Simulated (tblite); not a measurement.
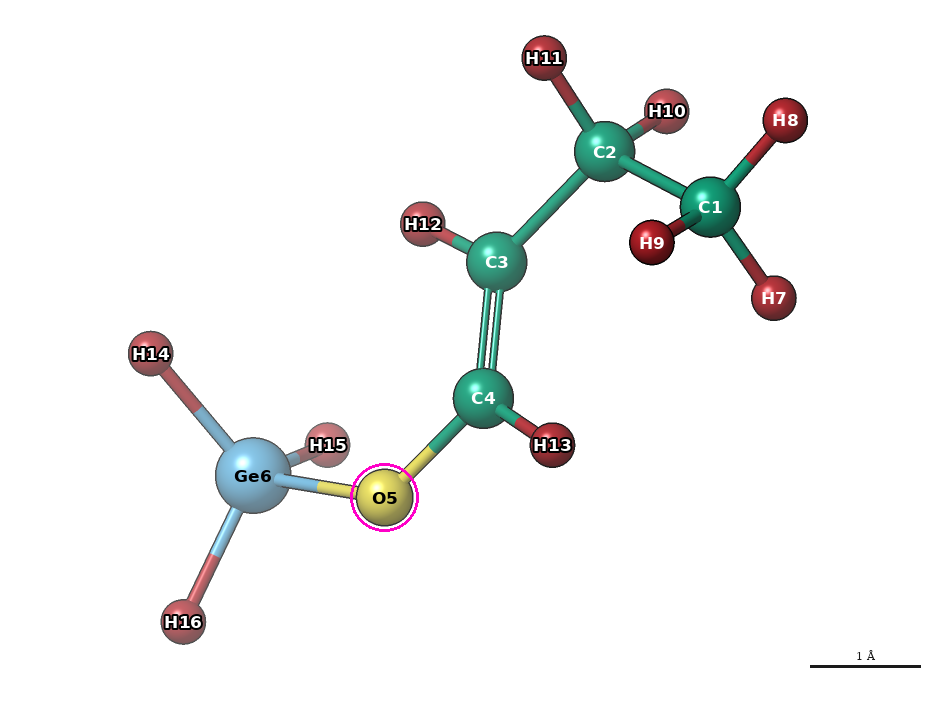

Orthographic view. Atoms fade into the background with distance from the viewer. The geometry was computed by an optimisation with GFN2-xTB. A GFN2-xTB frequency run at this geometry shows a minimum.

**Which atoms are bonded to the circled atom?**

The circled atom is O5; it is bonded to C4, Ge6.

**Of C1 and C2, which is nearer the viewer?**

C1; the bond to C2 points away from the viewer, so it looks shorter than its 1.52 Å.

**Which atom is nearest the viewer?**

H9, 2.3 Å in front of the mean position.

**What is the shortest path along bonds from the circled atom to H11?**

O5–C4–C3–C2–H11, 4 bonds; through space the two are 4.38 Å apart.

The GFN2-xTB harmonic vibrations run behind this (16 atoms in its input) took 0.68 s of wall time on one thread of Arm Neoverse N1, with a peak memory of 0.18 GiB. The host was shared with other jobs.
